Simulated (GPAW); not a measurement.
# Foreign atoms in a Pd chain: which ones block the current?

One atom thick, a chain of Pd offers 4 channels a spin at the Fermi level. How much of the current survives when a foreign atom sits in the chain or at its side?

Set-up. GPAW 26.7.0 in a basis of numerical atomic orbitals with PAW setups; lead and junction are solved self-consistently in repeated cells 9 Å or more across, their Hamiltonian and overlap matrices go into Green's functions with semi-infinite leads (ASE), and T is the Landauer transmission at zero bias, at the junction cell's Fermi level, for one spin or as the mean of both where a run is spin-polarised. Basis dzp and PBE unless a column says otherwise. The structures were built from estimated bond lengths and not relaxed.

The runs side by side:

| atom | place | T, dzp | T, minimal basis |
| --- | --- | --- | --- |
| Pt | in line, replacing one chain atom | 3.38 | 2.95 |
| Au | on top of one chain atom | 3.32 | 3.1 |
| Au | in line, replacing one chain atom | 2.94 | 3.01 |
| C | two in line | 2.84 | 2.94 |
| P | beside one bond | 1.84 | 1.37 |
| B | in line, replacing one chain atom | 1.33 | 1.17 |
| Zn | in line, replacing one chain atom | 1.14 | 1.04 |

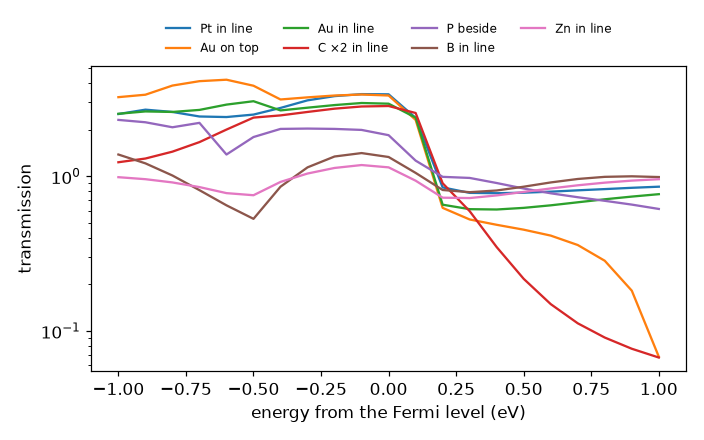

Transmission near the Fermi level for the first 7 junctions of the table, dzp basis.

What this shows: T at the Fermi level runs from 3.38 (Pt in line) down to 1.14 (Zn in line), against 4 open channels a spin in the clean chain. Where one element stands in both places: Au gives 2.94 in line and 3.32 on top. In these cases the side position blocks less, as one expects where the direct path stays whole; side atoms can still close channels by interference. The minimal basis misses the dzp value by a median factor of 1.10 and by 1.3 at worst, to be set beside the factor of 2.96 between the ends of the table.

Caveats: An evenly spaced straight chain is an idealisation of an electrode: free chains dimerise or zigzag, and their density of states has sharper edges than a bulk metal's. Once the lead is aligned to the junction's end layer, its own Fermi level lies within 0.01 eV of the zero used here in the dzp runs. No run was spin-polarised, so magnetic states weren't tested. Spin-orbit coupling is left out, which matters for the heavier atoms here. Element, place and number of foreign atoms change together from row to row, so the order can't be credited to the element alone. T at one energy can sit on the flank of a resonance and move with small shifts of the Fermi level. Junctions whose dzp lead is shut at the Fermi level or whose end layer misses the lead by over 0.25 eV were left out, as were H in line (its neighbours overlap directly) and, where atoms were relaxed, moves over 0.6 Å, which change the site.

Measured cost of this study's runs, whether or not they are used above (GPAW, transmission, PBE, LCAO, k-mesh 1×1×2, transverse mesh 1×1), on shared hosts:

| formula | atoms | basis | hardware | wall time |
| --- | --- | --- | --- | --- |
| Pd14Pt | 15 | dzp | 1 thread of Intel Xeon Platinum 8488C (Sapphire Rapids) | 4.9 min |
| Pd14Pt | 15 | sz(dzp) | 1 thread of Intel Xeon Platinum 8488C (Sapphire Rapids) | 3.3 min |
| Pd15Au | 16 | dzp | 1 thread of Arm Neoverse V2 | 4.7 min |
| Pd15Au | 16 | sz(dzp) | 1 thread of Arm Neoverse V2 | 2 min |
| Pd14Au | 15 | dzp | 1 thread of Arm Neoverse V1 | 4.6 min |
| Pd14Au | 15 | sz(dzp) | 1 thread of Arm Neoverse V1 | 2.8 min |
| Pd7C | 16 | dzp | 2 threads of Arm Neoverse V1 | 5.6 min |
| Pd7C | 16 | sz(dzp) | 2 threads of Arm Neoverse V1 | 2.6 min |
| PPd14 | 15 | dzp | 1 thread of Arm Neoverse N1 | 8 min |
| PPd14 | 15 | sz(dzp) | 1 thread of Arm Neoverse N1 | 3.5 min |
| BPd14 | 15 | dzp | 2 threads of AMD EPYC 9R45 (Zen 5) | 3.1 min |
| BPd14 | 15 | sz(dzp) | 2 threads of AMD EPYC 9R45 (Zen 5) | 1.7 min |
| ZnPd14 | 15 | dzp | 1 thread of Arm Neoverse N1 | 6.6 min |
| ZnPd14 | 15 | sz(dzp) | 1 thread of Arm Neoverse N1 | 3.7 min |
